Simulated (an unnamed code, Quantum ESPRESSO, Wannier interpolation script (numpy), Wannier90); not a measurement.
# 2H FeI2 monolayer: Hall conductivities by two programs, part 2 of 2

Aim: run one cell of 2H FeI2 monolayer through two programs and see how far the Hall conductivities agree.

unnamed code, and Quantum ESPRESSO with Wannier90; PBE, plane waves, spinors with spin–orbit coupling; Wannier interpolation.

So far. Step 7 (Sums over the zone): On the meshes from coarse to fine the spin Hall component z:xy at 100 K reads -0.034, -0.032 and -0.032 (hbar/e) e²/h. The value is small.

## Step 8: The state with spin–orbit coupling, Quantum ESPRESSO

Level of this step: PBE plane-wave DFT on spinors with spin-orbit coupling, PseudoDojo norm-conserving fully relativistic potentials (Quantum ESPRESSO).

The second program starts from the same cell and the same pattern of moments (typed as fractions of the valence charge, somewhat larger).

Starting order: parallel moments, majority spin along (0.00, 0.00, 1.00).

Input file scf.in:

```
&control
  calculation = 'scf', prefix = 'w', outdir = './tmp', pseudo_dir = './pseudo'
/
&system
  ibrav = 0, nat = 3, ntyp = 2
  ecutwfc = 77
  occupations = 'smearing', smearing = 'fd', degauss = 0.003675
  nbnd = 39
  noncolin = .true., lspinorb = .true.
  starting_magnetization(1) = 0.375, angle1(1) = 0.0000, angle2(1) = 0.0000
/
&electrons
  conv_thr = 1e-09, mixing_beta = 0.4, mixing_mode = 'plain', electron_maxstep = 100
/
CELL_PARAMETERS angstrom
 3.86823619 0.00000000 0.00000000
 -1.93411809 3.34999080 0.00000000
 0.00000000 0.00000000 16.51000000
ATOMIC_SPECIES
 Fe 1.0 Fe.upf
 I 1.0 I.upf
ATOMIC_POSITIONS crystal
 Fe 0.00000000 -0.00000000 0.50000000
 I 0.33333333 0.66666667 0.60704054
 I 0.33333333 0.66666667 0.39295946
K_POINTS automatic
 6 6 1 0 0 0
```

On the command line:

```bash
$ OMP_NUM_THREADS=1 mpirun -n 4 pw.x -nk 4 -in scf.in > scf.out
```

The program printed:

```text
[excerpt: banner, timings and solver notes left out]
Program PWSCF v.7.5 starts
     bravais-lattice index     =            0
     lattice parameter (alat)  =       7.3099  a.u.
     unit-cell volume          =    1443.7775 (a.u.)^3
     number of atoms/cell      =            3
     number of atomic types    =            2
     number of electrons       =        30.00
     number of Kohn-Sham states=           39
[...]
Called by *egterg:
     Called by h_psi:
     General routines
     Parallel routines
=------------------------------------------------------------------------------=
   JOB DONE.
=------------------------------------------------------------------------------=
=------------------------------------------------------------------------------=
   JOB DONE.
=------------------------------------------------------------------------------=
[key lines of the parts left out:]
total magnetization       =     0.00    -0.00     3.98 Bohr mag/cell
!    total energy              =    -302.43235582 Ry
the Fermi energy is     0.0137 ev
convergence has been achieved in  16 iterations
```

Numbers from this step:

| Quantity | Value |
| --- | --- |
| Fermi energy | 0.0137 eV |
| magnetization | 0, 0, 3.98 μB |
| absolute magnetization | 4.05 μB |

The run ends ferromagnetic, in the typed pattern.

## Step 9: States on the Wannier mesh

This interface needs every point of a uniform mesh, without symmetry, and many empty states for the outer window.

Input file nscf.in:

```
&control
  calculation = 'nscf', prefix = 'w', outdir = './tmp', pseudo_dir = './pseudo', verbosity = 'low'
/
&system
  ibrav = 0, nat = 3, ntyp = 2
  ecutwfc = 77
  occupations = 'smearing', smearing = 'fd', degauss = 0.003675
  nbnd = 102
  noncolin = .true., lspinorb = .true.
  starting_magnetization(1) = 0.375, angle1(1) = 0.0000, angle2(1) = 0.0000
  nosym = .true., noinv = .true.
/
&electrons
  conv_thr = 1e-09, mixing_beta = 0.4, mixing_mode = 'plain', electron_maxstep = 100, diago_full_acc = .true.
/
CELL_PARAMETERS angstrom
 3.86823619 0.00000000 0.00000000
 -1.93411809 3.34999080 0.00000000
 0.00000000 0.00000000 16.51000000
ATOMIC_SPECIES
 Fe 1.0 Fe.upf
 I 1.0 I.upf
ATOMIC_POSITIONS crystal
 Fe 0.00000000 -0.00000000 0.50000000
 I 0.33333333 0.66666667 0.60704054
 I 0.33333333 0.66666667 0.39295946
K_POINTS crystal
16
 0.0000000000 0.0000000000 0.0000000000 0.06250000
 0.0000000000 0.2500000000 0.0000000000 0.06250000
 0.0000000000 0.5000000000 0.0000000000 0.06250000
 ... (the rest of the uniform mesh)
```

On the command line:

```bash
$ OMP_NUM_THREADS=1 mpirun -n 4 pw.x -nk 4 -in nscf.in > nscf.out
```

The program printed:

```text
[excerpt: banner, timings and solver notes left out]
[banner, memory and clock lines left out]
     bravais-lattice index     =            0
     lattice parameter (alat)  =       7.3099  a.u.
     unit-cell volume          =    1443.7775 (a.u.)^3
     number of atoms/cell      =            3
     number of atomic types    =            2
     number of electrons       =        30.00
     number of Kohn-Sham states=          102
     kinetic-energy cutoff     =      77.0000  Ry
     charge density cutoff     =     308.0000  Ry
[...]
11.3518  11.3596  11.4583  11.4843  11.5569  11.6874  11.6939  11.7718
    12.4051  12.6613  13.7264  13.8279  14.0873  14.2772  14.2868  14.4992
    14.6058  14.6386  14.7710  14.8030  14.8366  14.8558  14.9759  15.0273
    15.6778  15.8669  15.9853  16.0185  16.0885  16.1810  16.6053  16.8192
    16.8718  17.0544  17.3954  17.6895  18.0876  18.2053
     the Fermi energy is     0.0376 ev
     (compare with:     0.0137 eV, computed in scf)
     XML data file, pseudopotentials, collected wavefunctions
```

## Step 10: The interface to Wannier90

Overlaps between neighbouring points give spreads and the position operator; the spin matrices serve the spin current.

Input file pw2wan.in:

```
&inputpp
  outdir = './tmp', prefix = 'w', seedname = 'w'
  write_mmn = .true., write_amn = .true., write_spn = .true., spn_formatted = .true.
/
```

On the command line:

```bash
$ OMP_NUM_THREADS=1 mpirun -n 4 pw2wannier90.x -in pw2wan.in > pw2wannier90.out
```

The program printed:

```text
[excerpt: banner, timings and solver notes left out]
[banner, memory and clock lines left out]
     Reading nscf_save data
     ./tmp/w.save/
     IMPORTANT: XC functional enforced from input :
     Exchange-correlation= PBE
                           (   1   4   3   4   0   0   0)
     Any further DFT definition will be discarded
     Please, verify this is what you really want
     Reading collected, re-writing distributed wavefunctions
      Spin CASE ( non-collinear )
  Wannier mode is: standalone
  -----------------
  *** Reading nnkp
  -----------------
[...]
0.000000    0.000000    2.134048  2  1  1    1.000000
[... cut ...]
  *** Compute  A projections
  Number of local k points =       16
  AMN calculated
  ---------------
  *** Compute  M
  ---------------
  Number of local k points =       16
  MMN calculated
  ------------------
  *** Compute  Spin
  ------------------
  Number of local k points =       16
  SPIN calculated
  *** Orbital terms are not computed
  *** SHC terms are not computed
  ----------------
  *** Write bands
  ----------------
  *** Plot info is not printed
  *** Parity info is not printed
  ------------
  *** Stop pp
  ------------
     Internal routines:
     Internal routines:
```

## Step 11: Wannier90

The subspace is chosen for smoothness across the zone with the frozen states kept; with no localisation steps the functions are the projections of the trial orbitals on that subspace.

Input file w.win:

```
num_wann = 28
num_bands = 94
exclude_bands = 1-8
dis_win_max = 17.0
dis_froz_max = 2.47
dis_num_iter = 40
dis_conv_tol = 1e-7
dis_mix_ratio = 0.8
num_iter = 0
conv_tol = 1e-6
conv_window = 4
num_print_cycles = 50
guiding_centres = true
spinors = true
spn_formatted = true
write_u_matrices = true
begin projections
f=0.000000,-0.000000,0.500000:s;d
f=0.333333,0.666667,0.607041:s;p
f=0.333333,0.666667,0.392959:s;p
end projections
begin unit_cell_cart
ang
 3.86823619 0.00000000 0.00000000
 -1.93411809 3.34999080 0.00000000
 0.00000000 0.00000000 16.51000000
end unit_cell_cart
begin atoms_frac
Fe 0.00000000 -0.00000000 0.50000000
I 0.33333333 0.66666667 0.60704054
I 0.33333333 0.66666667 0.39295946
end atoms_frac
mp_grid = 4 4 1
begin kpoints
 0.0000000000 0.0000000000 0.0000000000
 0.0000000000 0.2500000000 0.0000000000
 0.0000000000 0.5000000000 0.0000000000
 ... (the rest of the uniform mesh)
end kpoints
```

On the command line:

```bash
$ OMP_NUM_THREADS=1 mpirun -n 4 wannier90.x w > wannier90.out
```

The program printed:

```text
[excerpt: banners, tables of k-points and intermediate centres left out]
                                    SYSTEM
                                    ------
                              Lattice Vectors (Ang)
                    a_1     3.868236   0.000000   0.000000
                    a_2    -1.934118   3.349991   0.000000
                    a_3     0.000000   0.000000  16.510000
                   Unit Cell Volume:     213.94575  (Ang^3)
                        Reciprocal-Space Vectors (Ang^-1)
                    b_1     1.624302   0.937791  -0.000000
[...]
 All done: wannier90 exiting
```

Wannier90's subspace iteration was stopped at its cap, which is common practice; the check of the interpolation is the first test of the model.

Numbers from this step:

```
gauge-invariant spread : 30.71 Å²
diagonal spread        : 0.05912 Å²
off-diagonal spread    : 11.58 Å²
total spread           : 42.35 Å²
```

Interpolated by postw90 (geninterp) along a path through the zone, the model misses the run's bands near the Fermi energy by 13 meV r.m.s. (62 meV at most).

## Step 12: Sums over the zone

The same sums are made on Wannier90's model.

A script takes Wannier90's subspace and gauge as they are, with no iterations of its own, and reads the exact spin matrices. Pairs of states closer than 0.02 eV are damped in the spin and orbital sums (the key broadening serves the optics alone). Meshes are rounded to multiples of the Wannier mesh, and the results are averaged over the point group, which imposes its zeros and equalities. The cell holds 16.5 Å along the normal, vacuum included. Logs give S/cm of that cell; tables and results give the sheet's conductance, and components with a current or field along the normal have no meaning. The axis is that of the majority spin, which the programs print as a positive magnetization.

Input file berry.in:

```
seed = w
model = wannier90
reduce_mesh = true
fermi_energy = 0.02705
temperature = 100
threads = 4
moments = 0.000 0.000 3.419  -0.000 0.000 0.182  0.000 -0.000 0.182
meshes = 48 48 1  104 104 1  156 156 1
outer_window = -14.0 17.0
frozen_window = -14.0 2.47
broadening = 0.1
plane = -0.5 -0.5 -0.0  1 0 0  0 1 0
plane_points = 61
```

On the command line:

```bash
$ python berry.py berry.in
```

The program printed:

```text
Wannier interpolation of Berry-phase quantities

 bands 94, functions 28, k-points 16 (4 4 1), neighbours 8
 states in the outer window: 82 to 93; frozen: 26 to 27
 subspace: Omega_I = 30.7125 A^2 [...]; least singular value of the projections 4.23e-01; [...]; share on the trial orbitals 0.9585
 total spread 42.3472 A^2
   n      centre (A)                     spread (A^2)
   1    0.0000    0.0000    8.2550     2.5567
   2   -0.0001    0.0000    8.2550     2.0608
   3    0.0000    0.0000    8.2550     0.5826
   4    0.0000    0.0000    8.2550     0.8327
   5    0.0000   -0.0027    8.2550     0.5426
   6    0.0000   -0.0037    8.2550     0.7459
[...]
sums are averaged over 12 operations of the point group (6 with time reversal)
 model ready after 1 s

 anomalous Hall conductivity at the Fermi level (S/cm)
   mesh            T = 0: yz          zx          xy    |  T: yz          zx          xy       seconds   points summed
   48   48    1          0.0         0.0        -4.0  |         0.0         0.0       -13.4       1.0      2304
  104  104    1          0.0         0.0         0.0  |         0.0         0.0       -12.4       0.8      2016
  156  156    1          0.0         0.0         0.0  |         0.0         0.0       -11.9       1.8      4384
 mesh 48 48 1: spin Hall z:xy x:yz y:zx      -9.3      -1.7       0.1; orbital     178.5     -18.8      90.7; Nernst   0.000   0.000  -0.205
 mesh 104 104 1: spin Hall z:xy x:yz y:zx      -9.1      -1.7       0.1; orbital     179.0     -18.8      90.5; Nernst   0.000   0.000  -0.234
 mesh 156 156 1: spin Hall z:xy x:yz y:zx      -8.9      -1.7       0.1; orbital     179.3     -18.8      90.4; Nernst   0.000   0.000  -0.227
 largest part removed by the averaging on the shifted mesh 48 48 1 (noise of model and mesh): ahc 0, shc 0, ohc 0

 at the Fermi level, T = 100 K: states below 22.000, density of states 0.030 /eV a cell
 anomalous Nernst conductivity yz zx xy (A/(m K)):     0.000     0.000    -0.227
 plasma energies xx yy zz (eV):    0.077    0.077    0.000
 spin moment of the model (muB):    0.000    0.000    3.982
 orbital moment about the atoms (muB):   0.0000   0.0000   0.2102
 spin Hall conductivity ((hbar/e) S/cm); rows current, columns field
   x         0.0        0.0        0.0
             0.0        0.0       -1.7
             0.0       -0.1        0.0
   y         0.0        0.0        1.7
             0.0        0.0        0.0
             0.1        0.0        0.0
   z         0.0       -8.9        0.0
             8.9        0.0        0.0
             0.0        0.0        0.0
 orbital (atom-centred) Hall conductivity ((hbar/e) S/cm); rows current, columns field
   x         0.0        0.0        0.0
             0.0        0.0      -18.8
             0.0      -90.4        0.0
   y         0.0        0.0       18.8
             0.0        0.0        0.0
            90.4        0.0        0.0
   z         0.0      179.3        0.0
          -179.3        0.0        0.0
             0.0        0.0        0.0
[...]
curvature map on 61 x 61 points: largest |Omega| x y z (A^2)        0.0        0.0     1036.8

 done after 6 s
```

It took 6.2 s on 4 threads; peak memory 0.15 GiB; 17 s of CPU time.

The model follows the run's bands within 1.53 eV of the Fermi energy to 13 meV r.m.s. and 62 meV at worst, inside the 50 and 400 meV that were set as limits.

On the meshes from coarse to fine the Hall conductance at 100 K reads -0.057, -0.053 and -0.051 e²/h. The value is small, and the last step changes it by about 0.002.

On the meshes from coarse to fine the spin Hall component z:xy at 100 K reads -0.040, -0.039 and -0.038 (hbar/e) e²/h. The value is small, and the last step changes it by about 8.5e-4.

## Step 13: The two chains compared

Potentials: norm-conserving in the unnamed code, norm-conserving in Quantum ESPRESSO (PseudoDojo in both, but not the same files for I). Cutoffs 980 and 1047.6 eV, self-consistent meshes 6×6×1 and 6×6×1, smearing 0.05 and 0.05 eV.

```csv
quantity,unnamed code,Quantum ESPRESSO
"Hall conductivity, xy (e²/h)",-0.05,-0.051
"Nernst conductivity, xy (nA/K)",-0.375,-0.374
spin Hall conductivity ((hbar/e) e²/h),-0.032,-0.038
"miss along the path near the Fermi energy, r.m.s. (eV)",0.01521,0.0132
```

The runs together. The anomalous Hall conductivity by shift of the Fermi energy, zero at the neutral filling:

```csv
shift of the Fermi energy (eV),unnamed code (e²/h),Quantum ESPRESSO (e²/h)
-1.4,-0.522,-0.628
-1.2,-0.913,-0.868
-1.0,-0.631,-0.378
-0.8,-0.605,-0.696
-0.6,-0.585,-0.581
-0.4,-0.302,-0.297
-0.2,-0.347,-0.322
0.0,-0.0500,-0.0510
0.2,-0.074,-0.072
0.4,-0.35,-0.361
0.6,0.159,0.195
0.8,0.406,0.358
1.0,0.783,0.791
1.2,0.223,0.237
1.4,-0.00900,-0.0170
```

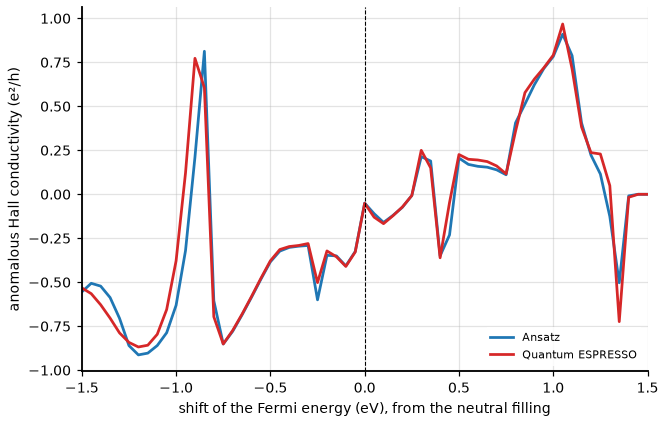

Anomalous Hall conductivity against shift of the Fermi energy.

## Step 14: Results

- Hall conductivity, xy, the unnamed code: -0.05 e²/h
- Hall conductivity, xy, Quantum ESPRESSO: -0.051 e²/h
- spin Hall conductivity, the unnamed code: -0.032 (hbar/e) e²/h
- spin Hall conductivity, Quantum ESPRESSO: -0.038 (hbar/e) e²/h

**Reading.** The Hall conductivities, -0.05 and -0.051, differ by 2.0 % of the larger, which lies inside the last mesh step of the sums (0.0020), so no difference between the programs is shown. At the Fermi energy the spin Hall values are small in both programs, -0.032 and -0.038. Both models are summed by one script on like meshes, so this tests the states and the Wannier functions, not the sum. The spin operators differ too: projected for the unnamed code, exact for Quantum ESPRESSO. The self-consistent runs give net moments of 3.98 and 3.98 μB a cell. In the results only the spin Hall component with the spin along the moments is given; where spin–orbit splittings are small, it also hangs on the damping of close pairs (0.02 eV here). Only the intrinsic part is computed; wherever there are carriers, scattering adds side-jump and skew parts of either sign. The typed magnetic state was kept; it was not shown to be the lowest, and a real sample may order otherwise. Without a Hubbard U, semilocal functionals describe the d shells of such compounds poorly.

[Logs and program files are shortened in this print: banners, set-up blocks, solver, clock and traceback lines can be left out without a mark of their own.]

[Logs are printed without paths, hosts, clocks, repeated set-up lines and the standing remarks that a program may print on its own settings, such as how far it seeks lower states.]

[Hosts, paths, dates, database ids (printed as entryN), source tags and the programs' standing remarks are cut or masked in the printed files.]

[Where a cell is said to come from a database of computed structures, the database is the Materials Project.]

[Lattice constants of own cells that a recipe calls measured were typed without a cited source.]
